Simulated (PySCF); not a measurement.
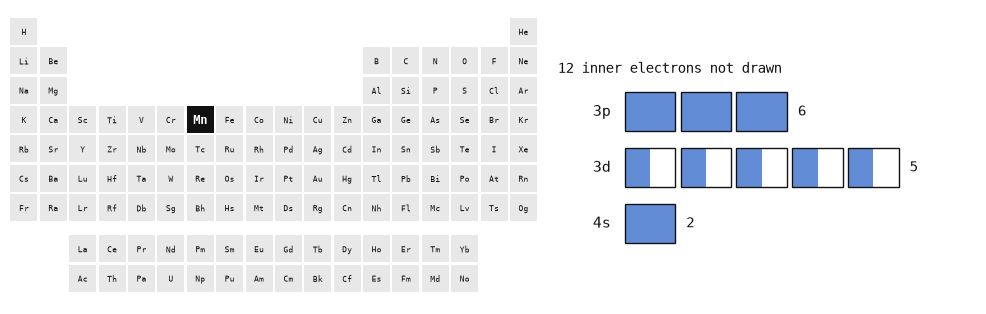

Left, the place of manganese in the periodic table; right, the outer shells of the nominal configuration: a box for each of the 2l + 1 orbitals, shaded by the share of the shell that is filled, with the electron count at the right.

Atomic calculation, with input and output: Mn

Mn, configuration 1s2 2s2 2p6 3s2 3p6 3d5 4s2, multiplicity 6. Computed at this level: unrestricted MN15, x2c-TZVPall, spin-free X2C-1e, Gaussian nucleus (PySCF).

## Input file
```python
from pyscf import gto, scf, dft, mp, cc
import basis_set_exchange as bse
mol = gto.M(atom="Mn 0 0 0", charge=0, spin=5, symmetry="D2h",
            basis=gto.basis.parse(bse.get_basis("x2c-TZVPall", elements=["Mn"], fmt="nwchem", header=False)),
            nucmod="G")
mf = dft.UKS(mol, xc="MN15").sfx2c1e()
mf.irrep_nelec = {'Ag': (6, 4), 'B1g': (1, 0), 'B2g': (1, 0), 'B3g': (1, 0), 'B1u': (2, 2), 'B2u': (2, 2), 'B3u': (2, 2)}
mf.kernel()
```

The script is an equivalent of what the driver set up; the driver started from orbitals of its own, so the log can be shorter than this script's would be, and it computed the properties (radii, ⟨L²⟩, response) afterwards. It also set what the script leaves out: ang = 26. It held the occupations shell by shell, which the script's counts by irreducible representation don't always enforce.

Hardware: 1 thread of Arm Neoverse N1, 40 GiB of memory available, shared host.

The run was one of a batch that the task file lists, launched with:
```bash
OMP_NUM_THREADS=1 python <driver script> TASK.json OUT
```

## Log (extracts)
```
damping factor = 0
level_shift factor = 0
DIIS = <class 'pyscf.scf.diis.CDIIS'>
diis_start_cycle = 1
diis_space = 10
diis_damp = 0
SCF conv_tol = 1e-09
SCF conv_tol_grad = None
number electrons alpha = 15  beta = 10
XC functionals = MN15
    H. S. Yu, X. He, S. L. Li, and D. G. Truhlar.,  Chem. Sci. 7, 5032-5051 (2016)
    H. S. Yu, X. He, S. L. Li, and D. G. Truhlar.,  Chem. Sci. 7, 5032-5051 (2016)
cycle= 1 E= -1159.10971533962  delta_E= -0.0263  |g|= 0.0459  |ddm|= 0.395
cycle= 2 E= -1159.10978649163  delta_E= -7.12e-05  |g|= 0.0454  |ddm|= 0.0703
cycle= 3 E= -1159.11020100494  delta_E= -0.000415  |g|= 0.00606  |ddm|= 0.0219
cycle= 4 E= -1159.1102109369  delta_E= -9.93e-06  |g|= 0.000265  |ddm|= 0.0113
cycle= 5 E= -1159.1102111132  delta_E= -1.76e-07  |g|= 8.8e-05  |ddm|= 0.00243
cycle= 6 E= -1159.1102111222  delta_E= -9e-09  |g|= 1.33e-05  |ddm|= 0.000613
cycle= 7 E= -1159.11021112243  delta_E= -2.28e-10  |g|= 6.27e-07  |ddm|= 0.000111
converged SCF energy = -1159.11021112243  <S^2> = 8.7514023  2S+1 = 6.0004674
```

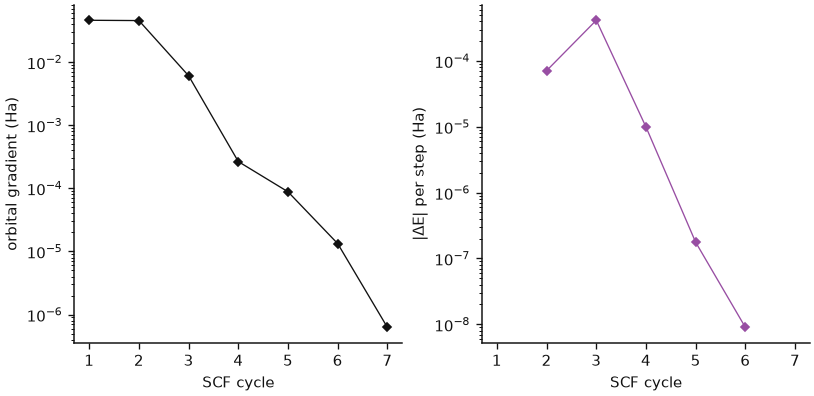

Convergence: orbital gradient and change of the energy from step to step (the smallest changes aren't drawn) against the SCF cycle. The residual falls almost steadily, with no more than small rises or pauses. It goes from 0.046 to 6.3×10⁻⁷ in 7 steps.

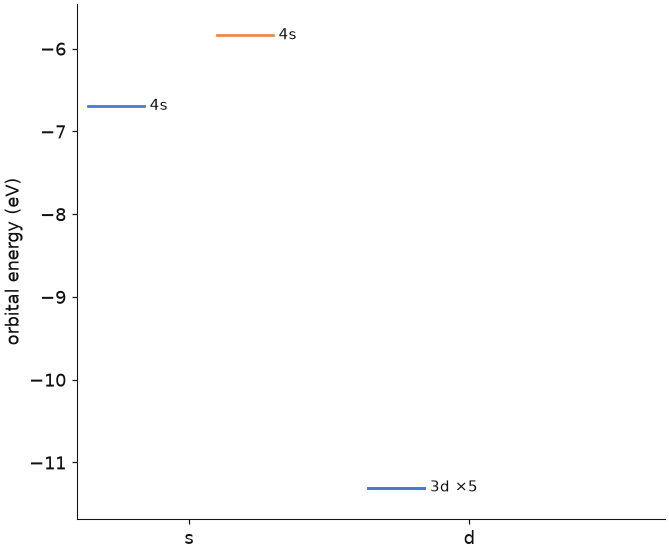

Orbital energies of the mean field, from the top down to −11.3 eV, by angular momentum, α spin at the left of each column and β at the right; ×n counts the orbitals under one label. The highest filled orbital is 4s β at −5.84 eV, the lowest empty one d β at −0.972 eV.

## What the run reported

```tsv
quantity	value
outcome	converged
total energy	−1159.1102 hartree
⟨S²⟩	8.751
SCF iterations	7
```

## What is odd here

This input holds a deliberate oddity: angular grid far too coarse. The program ran to the end. The state is spherical (⟨L²⟩ = 0), so a coarse angular grid should matter little or not at all here.

The PySCF run behind this took 0.38 s of wall time on one thread of Arm Neoverse N1. The machine was shared, so the time is rough. Work shared with other runs, such as the integrals, isn't counted.
